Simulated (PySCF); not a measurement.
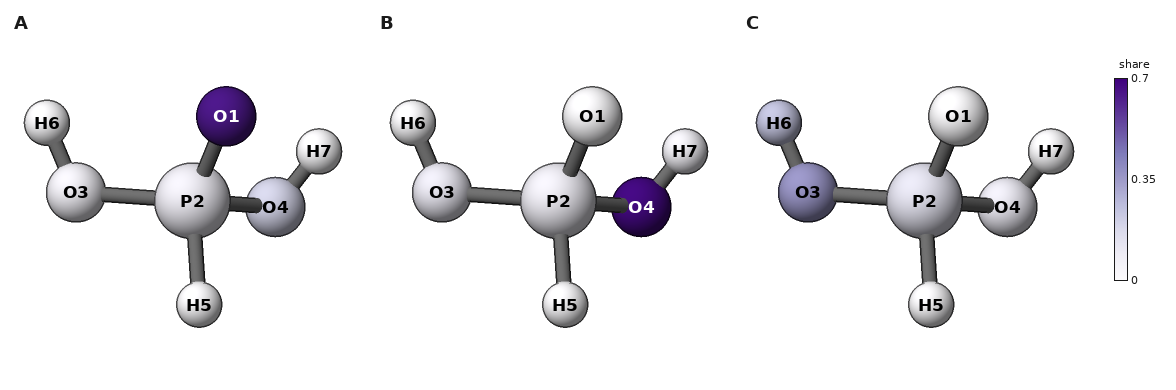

Each panel colours the atoms by their Löwdin share in one orbital (up to four of the largest shares; other atoms are shown as zero). Geometry: a frame of a GFN2-xTB molecular-dynamics simulation, not a minimum. Computed with PBE0/def2-SVPD (PySCF 2.14.0).

**The panels show the HOMO−2, HOMO, LUMO, in some order. Which is which?**

A: HOMO, −8.95 eV; O1 0.64, O4 0.19, P2 0.08, O3 0.06
B: HOMO−2, −10.19 eV; O4 0.68, O3 0.10, P2 0.08, H7 0.05
C: LUMO, 0.01 eV; O3 0.36, H6 0.24, P2 0.13, O4 0.10

Run time: the TDDFT PBE0/def2-SVPD run behind this (7 atoms in its input) took 13 s (wall time) on one thread (processor not recorded).
